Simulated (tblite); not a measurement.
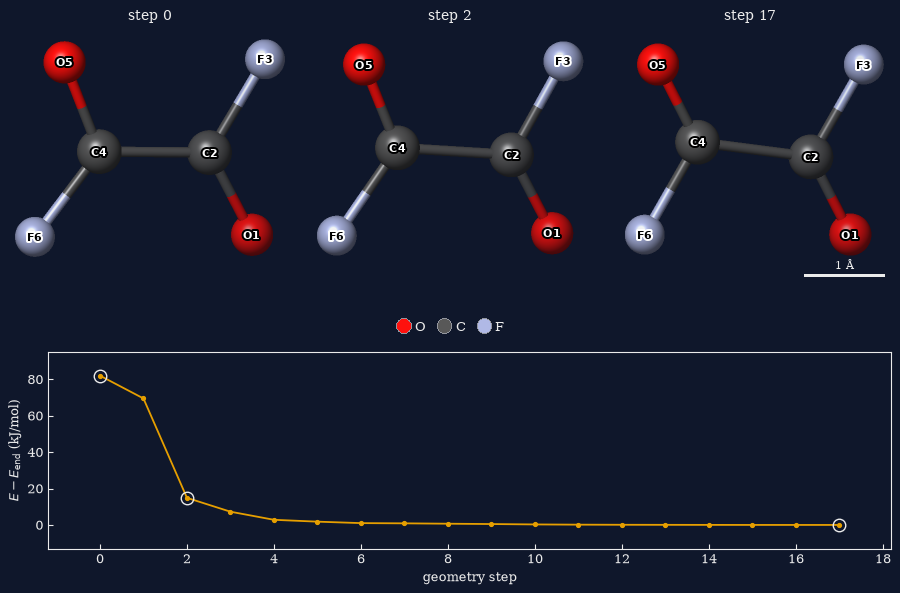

Frames of a relaxation of C2O2F2, marked on the history of the run. Style: ball-and-stick. Shown at a tilt.

These are results of GFN2-xTB geometry optimisation, gas phase (tblite 0.8.0), not measurements. 

Q: Describe the path.

A: The energy falls by 82.0 kJ/mol in 17 geometry steps. The atom that moves furthest after the best rigid fit is F6 (0.13 Å). Largest moves by element: F 0.13 Å, C 0.12 Å, O 0.09 Å. Some distances before and after: C4–O5 1.279 → 1.175 Å, O1–C2 1.255 → 1.175 Å, C2–C4 1.464 → 1.533 Å, C2–F3 1.367 → 1.341 Å. Among the angles between lasting bonds that change: C2–C4–F6 123.9° → 109.6°, C2–C4–O5 116.1° → 128.2°, F3–C2–C4 117.5° → 109.6°. From step 0 to 2: C4 moves most (0.06 Å), energy −67.1 kJ/mol. From step 2 to 17: F6 moves most (0.10 Å), energy −14.9 kJ/mol.

```
step  E − E(0), kJ/mol
   0              0.00
   1            -12.53
   2            -67.13
   3            -74.75
   4            -79.19
   5            -80.22
   6            -81.01
   7            -81.14
   8            -81.34
   9            -81.53
  10            -81.74
  11            -81.87
  12            -81.93
  13            -81.96
  14            -82.00
  15            -82.01
  16            -82.02
  17            -82.02
```

Cost: the GFN2-xTB geometry optimisation behind this (6 atoms in its input) took 0.05 s on one thread of Arm Neoverse V1, with a peak memory of 0.17 GiB. The host was shared with other jobs.
